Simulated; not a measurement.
## Electronic structure of BF2H···CH4O in real space

The calculation's input:

```
crystal:
  periodic: [false, false, false]
  atoms:
    - { symbol: B, position_ang: [0.0, 0.0, 0.0] }
    - { symbol: H, position_ang: [0.0, 0.0, 1.54] }
    - { symbol: F, position_ang: [1.1431, 0.0, -0.66] }
    - { symbol: F, position_ang: [-1.1431, 0.0, -0.66] }
    - { symbol: O, position_ang: [0.0715, -1.6212, 0.5392] }
    - { symbol: C, position_ang: [-0.5794, -2.7171, -0.0867] }
    - { symbol: H, position_ang: [0.1085, -3.5877, -0.1182] }
    - { symbol: H, position_ang: [-1.4893, -2.9859, 0.4895] }
    - { symbol: H, position_ang: [-0.8668, -2.4357, -1.1212] }
    - { symbol: H, position_ang: [0.0379, -0.8605, 1.537] }
basis:
  gaussian: { orbitals: def2-SVP }
hamiltonian:
  xc: pbe
  dispersion: d4
relax:
  f_tol: 0.15
  max_steps: 25
  restrain:
    - { distance: [0, 4], at: 2.61, k: 30.0 }
    - { distance: [9, 1], at: 1.86, k: 30.0 }
    - { distance: [0, 1], at: 1.19, k: 30.0 }
    - { distance: [9, 4], at: 1.01, k: 30.0 }
output:
  orbitals: {}
```

Launched as:

```sh
dft run input.yaml --threads 2 --pin off --max-ram 3072MiB --backend cpu --events-out ev --progress --plain --runs-dir out
```

The fields are those of the run's last geometry, not of the input's.

Not at a stationary point (largest force 0.7 eV/Å).

The calculation used RKS PBE-D4/def2-SVP.

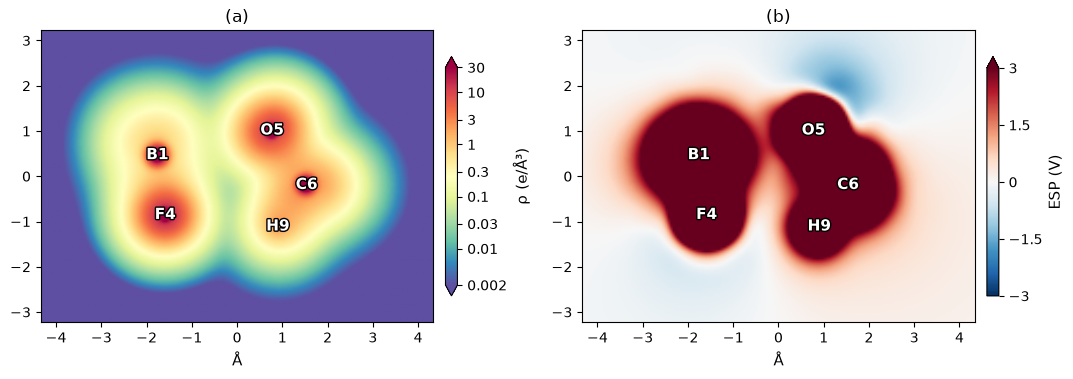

Figure 1. (a) electron density; (b) electrostatic potential on the plane of atoms O5, C6 and H9.

What do the fields say about this system?

The plane passes through B, F, O, C and H nuclei. B–F (1.33 Å): ρ at the midpoint is about 2.1 e/Å³. C–O (1.42 Å): ρ is about 2 e/Å³ halfway, with its minimum of 1.7 e/Å³ about 0.5 Å from C. C–H (1.11 Å): ρ at the midpoint is about 1.9 e/Å³. Outside the dense part of the complex the potential is most negative (−1.7 V) near O5.

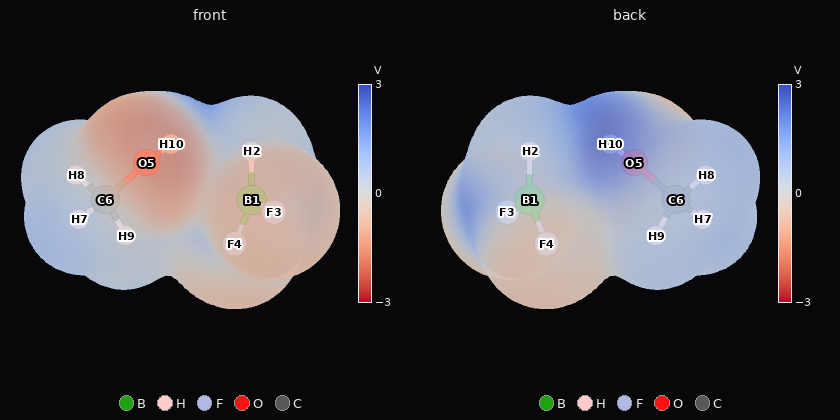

Figure 2. The electrostatic potential painted on the density surface at 0.002 e/bohr³, seen from the front and from behind; red is negative and blue positive.

Which sites attract a positive test charge, and which a negative one?

A positive charge is drawn to the negative regions and a negative charge to the positive ones. The most negative region (about −1.3 V) lies over O5, the most positive (about +2.1 V) over H10. O5 is a likely acceptor of a hydrogen bond.

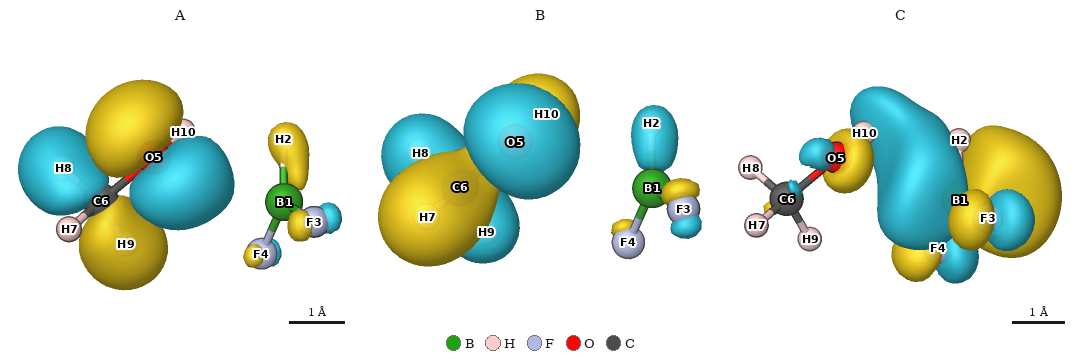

Figure 3. Three frontier orbitals at ±0.1 Å⁻³ᐟ² (yellow and cyan are the two phases), in no order.

Which picture is the HOMO−1, the HOMO and the LUMO?

B is the HOMO−1 (−8.02 eV). It lies mainly on O5 (about 50 %), C6 (about 20 %) and H7 (about 10 %). A is the HOMO (−6.53 eV). Its weight (Hirshfeld) is mainly on O5 (about 65 %), C6 (about 10 %), H9 (about 5 %) and H8 (about 5 %). C is the LUMO (−0.84 eV). By Hirshfeld shares it lies mainly on B1 (about 50 %), F3 (about 15 %), F4 (about 10 %), H2 (about 10 %) and O5 (about 10 %).

What is the HOMO–LUMO gap?

5.69 eV between the orbital energies.

Cost: the PBE-D4/def2-SVP relaxation behind this (10 atoms in its input) needed 23 s of wall time on 2 threads of Arm Neoverse V2, with a peak memory of 0.15 GiB. The host was shared with other jobs. The program was a development build.
